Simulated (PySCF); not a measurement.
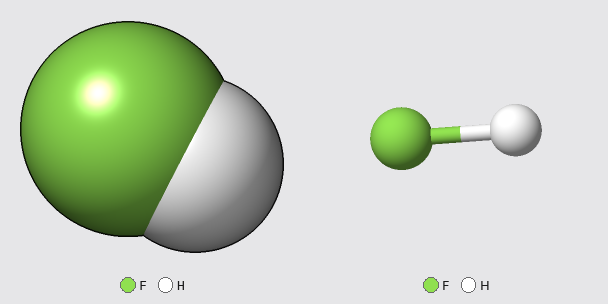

The same structure drawn twice, from different directions.

Computed geometry: PBE0-D4/def2-TZVP optimisation. No frequency run is at hand to confirm it as a minimum.

Description:

It has 2 atoms: 1 hydrogen and 1 fluorine (HF). The point group is C∞v.

Time and hardware: the PBE0-D4/def2-TZVP relaxation behind this (2 atoms in its input) took 4.4 s of wall time on 4 threads of Intel Xeon at 2.5 GHz. The host was shared, so the time is rough.
